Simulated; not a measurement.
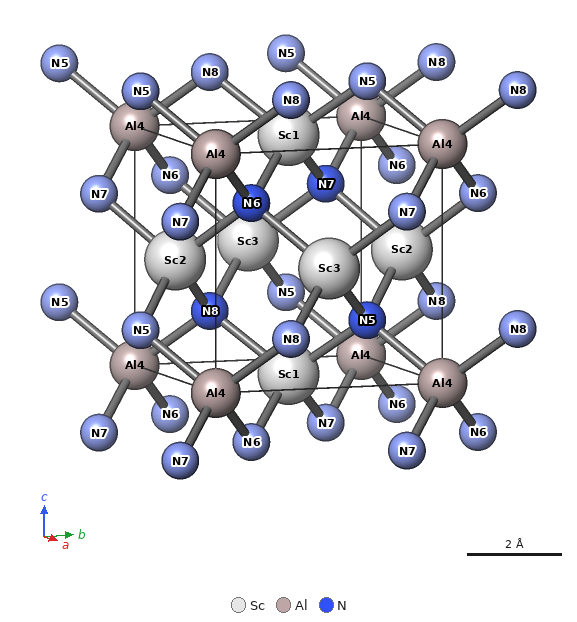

Figure 1. The structure as given in the input (ball-and-stick view of the cell of the calculation, seen slightly off an axis; neighbours outside the cell are drawn fainter; atoms are numbered from 1 in the order of the input). An atom can appear more than once, as a periodic image.

Single-point calculation of Sc₃AlN₄

- system: Sc₃AlN₄ (P-43m, 8 atoms in the cell)
- method: DFT PBEsol, scalar-relativistic, plane waves, PAW, no spin polarisation

Figures and captions count atoms from 1; the log counts them from 0 in places.

Input file:
```yaml
crystal:
  lattice:
    - [5.1398282309, 0.0, 0.0]
    - [0.0, 5.1398282309, 0.0]
    - [0.0, 0.0, 5.1398282309]
  atoms:
    - { symbol: Sc, position: [0.5, 0.5, 0.0] }
    - { symbol: Sc, position: [0.5, 0.0, 0.5] }
    - { symbol: Sc, position: [0.0, 0.5, 0.5] }
    - { symbol: Al, position: [0.0, 0.0, 0.0] }
    - { symbol: "N", position: [0.75571442, 0.75571442, 0.24428558] }
    - { symbol: "N", position: [0.75571442, 0.24428558, 0.75571442] }
    - { symbol: "N", position: [0.24428558, 0.75571442, 0.75571442] }
    - { symbol: "N", position: [0.24428558, 0.24428558, 0.24428558] }
basis:
  ecutwfc: 420
kpoints:
  mp_grid: { grid: [4, 4, 4] }
hamiltonian:
  xc: pbesol
scf:
  occupations: { method: gaussian, width: 0.1 }
output:
  forces: true
  stress: true
  eigenvalues: true
```

Machine: 4 threads of Intel Xeon (Sapphire Rapids), 192 GiB of memory available, shared host.

Launched with:
```bash
dft run input.yaml --threads 4 --pin off --max-ram 12288MiB --backend cpu --events-out ev --progress --plain --runs-dir out
```

The program's output:
```
Engine: dft, x86_64-unknown-linux-gnu
Pseudopotentials: kind: paw
Pseudopotential: Sc, paw, valence charge 11, recommended cutoff 420 eV (normal), Sc.paw
Pseudopotential: Al, paw, valence charge 3, recommended cutoff 420 eV (normal), Al.paw
Pseudopotential: N, paw, valence charge 5, recommended cutoff 420 eV (normal), N.paw
Functional definition: PBEsol
  exchange = pbesol_x
  correlation = pbesol_c
Crystal: 8 atoms, lattice volume = 135.783 Å³
Basis set: ecut = 420 eV, 2601 PW (Γ), exchange–correlation on 72×72×72 points (8 copies of the dense FFT grid, shifted against one another)
Bands: 36, of which v1, the nominal top of the filled ones, is band 28 counted from 1 (27 counted from 0)
Symmetry: 24 space group operations
Space group: P-43m (ITA 215), of the structure as read, at distance tolerance 5.1e-5 Å
k-points: 10 of 64 (time reversal used)
Non-local potential: Sc, projectors of the file, l = 0: 3, l = 1: 2, l = 2: 3, l = 3: 1
Non-local potential: Al, projectors of the file, l = 0: 2, l = 1: 2, l = 2: 1
Non-local potential: N, projectors of the file, l = 0: 2, l = 1: 2, l = 2: 1
PAW form: soft (Blöchl's): semilocal exchange-correlation on the pseudo side does not see the compensation charge
PAW frozen core: Sc, regenerated for the run's functional, and the local potential with it (the file was generated under x = pbe(κ = 0.804, μ = 0.2195149727645171), c = pbe(β = 0.06672455060314922))
PAW frozen core: Al, regenerated for the run's functional, and the local potential with it (the file was generated under x = pbe(κ = 0.804, μ = 0.2195149727645171), c = pbe(β = 0.06672455060314922))
PAW frozen core: N, regenerated for the run's functional, and the local potential with it (the file was generated under x = pbe(κ = 0.804, μ = 0.2195149727645171), c = pbe(β = 0.06672455060314922))
PAW one-centre angular grid: Sc, 590 points (default); XC on 64 Gauss nodes
PAW one-centre angular grid: Al, 110 points (default); XC on 64 Gauss nodes
PAW one-centre angular grid: N, 110 points (default); XC on 64 Gauss nodes
Initial density: superposition of atomic densities (neutral atoms: chi_scale 0, normalization atom), corrected by the library's trained network
Initial wavefunctions: pseudopotential atomic-orbital guess
Functional: x = pbesol(κ = 0.804, μ = 0.12345679012345678), c = pbesol(β = 0.046)
SCF iter   1: F=—  HF=-8382.302248 eV  |F-HF|=—  |Δ(HF+E_count)|=         —  Δρ=9.15e-3  dr2=1.23e-1  ethr=1.77e-3  ⟨swp⟩=5.2  Hψ=1492  notcnv=0
preconditioner: auto → Resta (q_TF=auto, 2.354 Å⁻¹)  ε∞=6.9  [insulator: Δε(μ)=1.705 eV  Ē_g=7.406 eV  σ=0.100 eV  W_gap=1.00  n_scr=26 (ndim 8)  ℏωp=18.0 eV  f_vac=0.000  D(μ)=0.00/eV (n_scr^D=0)  ε∞_Penn≈6.9]
SCF iter   2: F=—  HF=-8382.275957 eV  |F-HF|=—  |Δ(HF+E_count)|=   2.63e-2  Δρ=3.08e-3  dr2=1.60e-2  ethr=2.20e-4  ⟨swp⟩=2.0  Hψ=596  notcnv=0  defer=8
SCF iter   3: F=—  HF=-8382.272728 eV  |F-HF|=—  |Δ(HF+E_count)|=   3.23e-3  Δρ=1.15e-3  dr2=2.28e-3  ethr=2.86e-5  ⟨swp⟩=2.0  Hψ=440  notcnv=0  defer=3
automatic band count: iteration 3 solves 35 bands in place of 36: the levels show a gap, and the empty bands left out lie too high to hold charge; the band table lists the bands solved (type scf.n_extra_bands for more)
SCF iter   4: F=—  HF=-8382.272238 eV  |F-HF|=—  |Δ(HF+E_count)|=   4.91e-4  Δρ=3.99e-4  dr2=3.07e-4  ethr=4.07e-6  ⟨swp⟩=2.3  Hψ=453  notcnv=0  defer=3
SCF iter   5: F=—  HF=-8382.272205 eV  |F-HF|=—  |Δ(HF+E_count)|=   3.32e-5  Δρ=7.18e-5  dr2=1.30e-5  ethr=5.49e-7  ⟨swp⟩=2.1  Hψ=440  notcnv=0  defer=3
SCF iter   6: F=—  HF=-8382.272075 eV  |F-HF|=—  |Δ(HF+E_count)|=   1.30e-4  Δρ=1.52e-5  dr2=3.98e-7  ethr=2.32e-8  ⟨swp⟩=2.1  Hψ=463  notcnv=0  defer=15
SCF iter   7: F=-8382.272075 eV  HF=-8382.272075 eV  |F-HF|=2.40e-9  |Δ(HF+E_count)|=   1.67e-7  Δρ=2.32e-6  dr2=1.16e-8  ethr=1.79e-10  ⟨swp⟩=8.9  Hψ=1403  notcnv=0
SCF 1 converged in 7 iterations: F = -8382.272075 eV  dr2 = 1.16e-8
  greatest PAW one-centre occupation: 0.998 electrons in one spin orbital (limit 2), on the Sc atom at site 2 (counted from 0), in its partial waves of l = 0
SCF converged after 7 iterations
Free energy (F): -8382.272075 eV
Harris-Foulkes:  -8382.272075 eV  (|F-HF|=2.40e-9)
Internal energy: -8382.272075 eV  (E = F + TS)
E sigma→0 (E₀):  -8382.272075 eV
Fermi energy:    6.268219 eV
--- Per-component energies (eV) ---
  E_band       = -579.384420
  E_kinetic    = 1298.287048
  E_local      = -3822.648818  (includes V_loc(G=0)·N_el)
  E_nonlocal   = 431.867967
  E_hartree    = 1321.016849
  E_xc         = -581.222082
  E_vxc        = -710.572749  (∫ρ·V_xc dr)
  E_paw        = -3733.283731  (= ΣΔE_a)
  E_vpaw       = -418.349180  (= ΣTr[D̂ρ^β])
  E_aug_tail   = 0.000375  (compensation charges beyond the density's cutoff)
  E_ewald      = -3296.808292
  E_core_change = 0.518609  (= ΣΔE_core)
  E_smearing   = -0.000000  (= −TS)
  E_closure    = 0.000000  (closes the sum)
  Σ components = -8382.272075   (vs F -8382.272075, Δ=0.00e0)
--- Forces (eV/Å), atoms counted from 1 ---
  atom   1  Sc    -0.00000000     0.00000000     0.00000000
  atom   2  Sc    -0.00000000     0.00000000     0.00000000
  atom   3  Sc     0.00000000     0.00000000    -0.00000000
  atom   4  Al    -0.00000000     0.00000000    -0.00000000
  atom   5  N      0.15006586     0.15006586    -0.15006586
  atom   6  N      0.15006586    -0.15006586     0.15006586
  atom   7  N     -0.15006586     0.15006586     0.15006586
  atom   8  N     -0.15006586    -0.15006586    -0.15006586
  max |Σ_I F_I| component: 5.55e-17 eV/Å
--- Stress (GPa, compression-positive) ---
      -23.717115       0.000000       0.000000
        0.000000     -23.717115       0.000000
       -0.000000      -0.000000     -23.717115
  P = ⅓ Tr σ = -23.7171 GPa (-237.171 kbar)
--- Band table (eV; the first three rows and the last of 10) ---
  k-point 0: bands = ["-42.3645", "-42.3469", "-42.3469", "-21.1579", "-21.1579", "-21.1579", "-21.0330", "-21.0330", "-21.0330", "-21.0189", "-21.0189", "-21.0189", "-6.5858", "-5.5964", "-5.5964", "-5.5964", "1.7572", "3.3860", "3.3860", "4.4317", "4.4317", "4.4317", "4.6576", "4.6576", "4.6576", "5.3625", "5.3625", "5.3625", "7.1678", "7.9468", "7.9468", "7.9468", "9.2563", "9.6162", "9.6162"]
  k-point 1: bands = ["-42.3623", "-42.3492", "-42.3469", "-21.1495", "-21.1495", "-21.1414", "-21.0386", "-21.0386", "-21.0374", "-21.0336", "-21.0218", "-21.0218", "-6.4499", "-5.7351", "-5.5983", "-5.5983", "1.9172", "3.3210", "3.6336", "4.0369", "4.2862", "4.2862", "4.3927", "4.8152", "4.8152", "5.0864", "5.2937", "5.2937", "7.9585", "7.9728", "7.9728", "8.1473", "9.3811", "9.5468", "9.6153"]
  k-point 2: bands = ["-42.3586", "-42.3528", "-42.3469", "-21.1397", "-21.1397", "-21.1144", "-21.0664", "-21.0471", "-21.0471", "-21.0341", "-21.0232", "-21.0232", "-6.1939", "-5.9940", "-5.6001", "-5.6001", "2.1244", "3.2845", "3.6758", "4.0810", "4.1157", "4.1905", "4.1905", "4.6060", "5.0053", "5.0053", "5.1400", "5.1400", "8.0067", "8.0067", "8.4969", "8.6184", "9.4039", "9.5375", "9.8119"]
  k-point 9: bands = ["-42.3527", "-42.3527", "-42.3527", "-21.2197", "-21.1038", "-21.1038", "-21.1038", "-21.0604", "-21.0604", "-20.9955", "-20.9955", "-20.9955", "-6.0004", "-5.7756", "-5.7756", "-5.7756", "1.8591", "3.0056", "3.0056", "3.0056", "4.8228", "4.8228", "4.8228", "4.9051", "4.9051", "4.9051", "4.9332", "4.9332", "8.8051", "9.5802", "9.5802", "9.5802", "9.8180", "9.8180", "9.8180"]
```

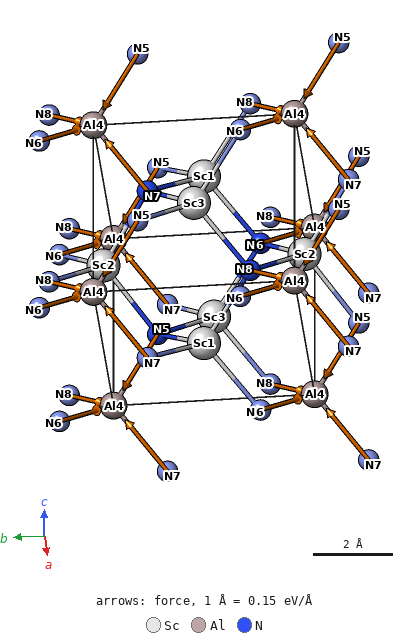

Figure 2. Forces on the atoms as orange arrows (ball-and-stick view of the cell of the calculation, seen at an oblique angle; neighbours outside the cell are drawn fainter; atoms are numbered from 1 in the order of the input). The largest act on all 4 N atoms (0.26 eV/Å). The geometry is not a stationary point of this energy.

Summary:

```tsv
quantity	value
outcome	converged
space group (tolerance 0.01 Å)	P-43m (215)
electrons treated	56
free energy	−8382.2721 eV
Fermi energy	6.268 eV
gap on the k-point mesh	1.81 eV
pressure	−23.72 GPa
largest force (length of the vector)	0.260 eV/Å
wall time	1.9 s (CPU time 5.9 s)
peak memory	0.45 GiB
```

The cell is under a tension of 24 GPa at this level, so it is not at its equilibrium volume.
